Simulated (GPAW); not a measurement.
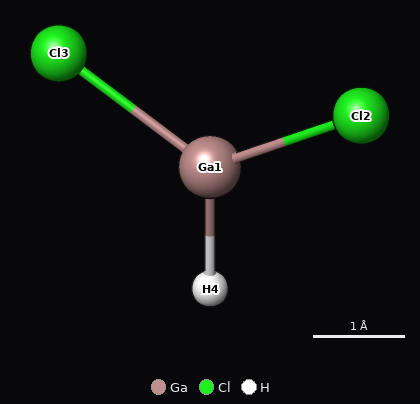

The input geometry (ball-and-stick view, seen at a tilt; atoms are numbered from 1 in the order of the input). Sticks mark near contacts. Bond lengths as drawn: Cl–Ga 2.08 Å and Ga–H 1.55 Å.

# GaHCl2 (charge −2): property calculation

GaHCl2, charge −2, computed with PBE/plane waves, RKS, scalar-relativistic datasets (GPAW 26.7.0).

Some settings of this run were made unusual or wrong on purpose. The geometry comes from this level: GFN2-xTB.

### The input (Cl2GaH_sp.py)
```python
from ase import Atoms
from gpaw import GPAW, PW

mol = Atoms("GaClClH",
    positions=[[ -0.070720,  -0.118540,   0.000180],
               [  2.011380,  -0.134800,   0.013380],
               [ -1.074260,   1.705800,  -0.015650],
               [ -0.866410,  -1.452460,   0.002100]])
mol.center(vacuum=4.5)

dft = GPAW(mode=PW(450), xc="PBE", charge=-2, maxiter=56, txt="-")
mol.calc = dft

energy = mol.get_potential_energy()
print(f"Energy = {energy:.5f} eV")
forces = mol.get_forces()
print("Forces (eV/Ang)")
for symbol, f in zip(mol.symbols, forces):
    print(f'{symbol:2} {f[0]:9.4f} {f[1]:9.4f} {f[2]:9.4f}')
homo, lumo = dft.get_homo_lumo()
print(f"HOMO                    {homo:.3f} eV")
print(f"LUMO = {lumo:.3f} eV")
print(f"Gap: {lumo - homo:.3f} eV")
```

Run on 1 thread of Arm Neoverse V2, 24 GiB of memory available, shared host.

Launch command:
```bash
OMP_NUM_THREADS=1 python Cl2GaH_sp.py
```

### What the program printed
```
__  _  _
 | _ |_)|_||  |
 |__||  | ||/\| - 26.7.0

units:  Angstrom and eV
cores:  1
OpenMP: False

Versions:
  Python: 3.12.14
  ASE:    3.29.0
  Numpy:  2.5.5
  Scipy:  1.18.1
  Libxc:  7.0.0

        _gpaw.cpython-312-aarch64-linux-gnu.so

Input parameters:
  mode=PW(ecut=450.00000000000006),
  charge=-2,
  maxiter=56,
  xc=XC(name='PBE')

Diagonalizing LCAO Hamiltonian
Converting LCAO to pw mode
        .-----------------------------.
       /|                             |
      / |                             |
     /  |                             |
    /   |                             |
   /    |                             |
  /     |                             |
 *      |                             |
 |      |        Cl                   |
 |      |         Ga   Cl             |
 |      |      H                      |
 |      .-----------------------------.
 |     /                             /
 |    /                             /
 |   /                             /
 |  /                             /
 | /                             /
 |/                             /
 *-----------------------------*

Atoms  # Å, Bohr magnetons
|   | symbol |        x |        y |        z |    initial magnetic moments |
|---|--------|----------|----------|----------|-----------------------------|
| 0 |     Ga | 5.503540 | 5.833920 | 4.515830 | ( 0.0000,  0.0000,  0.0000) |
| 1 |     Cl | 7.585640 | 5.817660 | 4.529030 | ( 0.0000,  0.0000,  0.0000) |
| 2 |     Cl | 4.500000 | 7.658260 | 4.500000 | ( 0.0000,  0.0000,  0.0000) |
| 3 |      H | 4.707850 | 4.500000 | 4.517750 | ( 0.0000,  0.0000,  0.0000) |

Unit cell  # Å
| periodic |         x |         y |        z |   lengths |    angles |
|----------|-----------|-----------|----------|-----------|-----------|
|       no | 12.085640 |  0.000000 | 0.000000 | 12.085640 | 90.000000 |
|       no |  0.000000 | 12.158260 | 0.000000 | 12.158260 | 90.000000 |
|       no |  0.000000 |  0.000000 | 9.029030 |  9.029030 | 90.000000 |

Number of symmetries: 1
Symmetry operations  # r_c * U_cc + t_c -> r_c
|   | kind |            matrix            |
|---|------|------------------------------|
| 0 |  E   |  1, 0, 0,  0, 1, 0,  0, 0, 1 |

BZ-sampling:
  Number of BZ points: 1
  Number of IBZ points: 1

  Monkhorst-Pack size: [1, 1, 1]
  Monkhorst-Pack shift: [0, 0, 0]

K-points  # in reciprocal-cell coordinates
|   |                                coordinates |     weight |
|---|--------------------------------------------|------------|
| 0 | (  0.00000000,   0.00000000,   0.00000000) | 1.00000000 |

Plane wave coefficients: 14381
Cutoff: 450.00000000000006 eV

Spin-components: 1 (collinear spins)
Bands:           13
Projectors:      18
Spin-degeneracy: 2
Datatype:        float64

  Storage: CPU
  Wave functions: 2_991_248 bytes (2_991_248 per core)
  Projectors: 5_982_496 bytes (5_982_496 per core)

Parallelization:
  kpt:    1
  domain: 1
  band:   1

Density:
  Valence electrons: 18.0
  Components: 1
  Grid points: [60 60 45]
  Charge: -2.0  # |e|

Potential:
  Grid points: [60 60 45]

species:
  Ga:
    name:    Gallium
    Z:       31.0
    valence: 3
    core:    28
    charge:  0.0  # [|e|]
    file:    Ga.PBE.gz
    compensation charges:
      type: gauss
      rc: 0.37  # [Å]
      lmax: 2
    cutoffs:
      filter: 2.06  # [Å]
      core: 4.17  # [Å]
    projectors
    | kind |    occ | energy [eV] | rcut [Å] |
    |------|--------|-------------|----------|
    |   4s |  2.000 |      -8.945 |    1.164 |
    |   4p |  1.000 |      -2.580 |    1.164 |
    |    s |        |      18.266 |    1.164 |
    |    p |        |      24.631 |    1.164 |
    |    d |        |       0.000 |    1.164 |

    Using partial waves for Ga as LCAO basis

  Cl:
    name:    Chlorine
    Z:       17.0
    valence: 7
    core:    10
    charge:  0.0  # [|e|]
    file:    Cl.PBE.gz
    compensation charges:
      type: gauss
      rc: 0.25  # [Å]
      lmax: 2
    cutoffs:
      filter: 1.40  # [Å]
      core: 1.49  # [Å]
    projectors
    | kind |    occ | energy [eV] | rcut [Å] |
    |------|--------|-------------|----------|
    |   3s |  2.000 |     -20.689 |    0.794 |
    |   3p |  5.000 |      -8.594 |    0.794 |
    |    s |        |       6.523 |    0.794 |
    |    p |        |      18.617 |    0.794 |
    |    d |        |       0.000 |    0.794 |

    Using partial waves for Cl as LCAO basis

  H:
    name:    Hydrogen
    Z:       1.0
    valence: 1
    core:    0
    charge:  0.0  # [|e|]
    file:    H.PBE.gz
    compensation charges:
      type: gauss
      rc: 0.15  # [Å]
      lmax: 2
    cutoffs:
      filter: 0.85  # [Å]
      core: 0.53  # [Å]
    projectors
    | kind |    occ | energy [eV] | rcut [Å] |
    |------|--------|-------------|----------|
    |   1s |  1.000 |      -6.494 |    0.476 |
    |    s |        |      20.717 |    0.476 |
    |    p |        |       0.000 |    0.476 |

    Using partial waves for H as LCAO basis

Reference energy: -78007.060483  # eV

eigensolver:
  PPCG
  Converge bands: occupied
  niter=2

density mixing:
  MSR1-Mixer
  Pratt-step length: 0.05
  Maximum mixing coefficient: 0.75
  Old densities: 10
  SVD Regularization: 0.005
  Good broyden scale: 1.0
  Trust region scale: 1.0
  Backstep threshold: 4.0
  History deletion threshold: 6.0
  Fourier metric: weight=20.0, sigma=0.015

occupation numbers:
  # Zero width

poisson solver:
  ecut: 3600.0000000000005  # eV
  # using Gaussian-shaped compensation charge: e^(-alpha r^2)
  alpha: 0.1581851671266472   # bohr^-2
xc functional:
  name: PBE with 2 nearest neighbor stencil

Initialization done in: 0.758 s

convergence criteria:
- Maximum [total energy] change in last 3 cyles: 0.0005 eV / valence electron
- Maximum integral of absolute [dens]ity change: 0.0001 electrons / valence electron
- Maximum integral of absolute [eigenst]ate change: 4e-08 eV^2 / valence electron
maximum number of iterations: 56

SCF iterations
|iter     |     time |      energy | eigst |  dens |
|---------|----------|-------------|-------|-------|
|iter:   1| 00:00:01 |   -9.874112 | +0.30 |       |
|iter:   2| 00:00:01 |  -16.244447 | +0.16 | -0.57 |
|iter:   3| 00:00:02 |-16569116.605055 | +6.78 | -0.50 |
|iter:   4| 00:00:03 | -124.071397 | +1.50 | +2.53 |
|iter:   5| 00:00:03 |  -18.661423 | +0.99 | +0.07 |
|iter:   6| 00:00:04 |  -10.787535 | +0.03 | -0.39 |
|iter:   7| 00:00:04 |  -10.742887 | -1.58 | -0.83 |
|iter:   8| 00:00:05 |  -10.566654 | -2.04 | -0.87 |
|iter:   9| 00:00:06 |  -13.296005 | -1.44 | -0.94 |
|iter:  10| 00:00:06 |  -10.537019 | -1.50 | -0.54 |
|iter:  11| 00:00:07 |  -10.499389 | -2.82 | -1.21 |
|iter:  12| 00:00:08 |  -10.532072 | -3.03 | -1.32 |
|iter:  13| 00:00:08 |  -10.629241 | -3.15 | -1.46 |
|iter:  14| 00:00:09 |  -10.621225 | -4.10 | -1.54 |
|iter:  15| 00:00:10 |  -10.594244 | -3.52 | -1.64 |
|iter:  16| 00:00:10 |  -10.596439 | -4.74 | -1.80 |
|iter:  17| 00:00:11 |  -10.591766c| -4.47 | -1.85 |
|iter:  18| 00:00:11 |  -10.584306 | -3.41 | -1.93 |
|iter:  19| 00:00:12 |  -10.588763c| -3.82 | -2.06 |
|iter:  20| 00:00:13 |  -10.583876c| -3.80 | -2.01 |
|iter:  21| 00:00:13 |  -10.583881c| -4.55 | -2.25 |
|iter:  22| 00:00:14 |  -10.583884c| -5.94 | -3.15 |
|iter:  23| 00:00:15 |  -10.583885c| -6.80 | -3.64 |
|iter:  24| 00:00:15 |  -10.583886c| -7.72c| -4.07c|

Converged in 24 steps
SCF loop duration: 14.665 s (0.611 s/step)
Energy contributions relative to reference atoms: (reference = -78007.060483)

Energy contributions:
  Kinetic:          34.707997
  Coulomb:         -27.586548
  Zero:              0.062662
  External:          0.000000
  Xc:              -17.767996
  Entropy:           0.000000
  Spinorbit:         0.000000
  ----------------------------
  Free energy:     -10.583886
  Extrapolated:    -10.583886

dipole moment: (-12.130525, -12.302001, -9.029126)  # |e|*Ang

Fermi level: 4.355
Eigenvalues  # (at kpt = [0.000, 0.000, 0.000])
| band index |      eig [eV] | occ [0-2] |
|------------|---------------|-----------|
|          0 |       -13.824 |     2.000 |
|        ... |               |           |
|          2 |        -5.141 |     2.000 |
|          3 |        -2.579 |     2.000 |
|          4 |        -2.289 |     2.000 |
|          5 |        -1.631 |     2.000 |
|          6 |        -1.135 |     2.000 |
|          7 |        -0.917 |     2.000 |
|          8 |        -0.807 |     2.000 |
|          9 |         4.213 |     2.000 |
|         10 |         4.497 |     0.000 |
|         11 |         4.860 |     0.000 |
|         12 |         5.147 |     0.000 |

Gap: 0.284 eV
Transition (v -> c):
  (s=0, k=0, n=9, [0.00, 0.00, 0.00]) -> (s=0, k=0, n=10, [0.00, 0.00, 0.00])
No difference between direct/indirect transitions
vacuum-level: 6.073  # V
Energy = -10.58389 eV

Forces  # eV/Ang
|        x |        y |        z |
|----------|----------|----------|
| -0.76297 | -1.30092 |  0.00366 |  # Ga   0
|  1.79121 |  0.03112 |  0.01093 |  # Cl   1
| -0.83328 |  1.60262 | -0.01431 |  # Cl   2
| -0.19064 | -0.32201 | -0.00022 |  # H    3

Force computation time: 0.295  # s
Forces (eV/Ang)
Ga   -0.7630   -1.3009    0.0037
Cl    1.7912    0.0311    0.0109
Cl   -0.8333    1.6026   -0.0143
H    -0.1906   -0.3220   -0.0002
HOMO                    4.213 eV
LUMO = 4.497 eV
Gap: 0.284 eV
```

### Outcome

```csv
quantity,value
outcome,converged
energy relative to the program's reference atoms,−10.5839 eV
largest force,1.806 eV/Å
wall time,16 s
peak memory,0.41 GiB
```

Some settings of this run were drawn to be unusual or wrong (charge set to -2). It converged; results that depend on the unusual settings are not reference values.
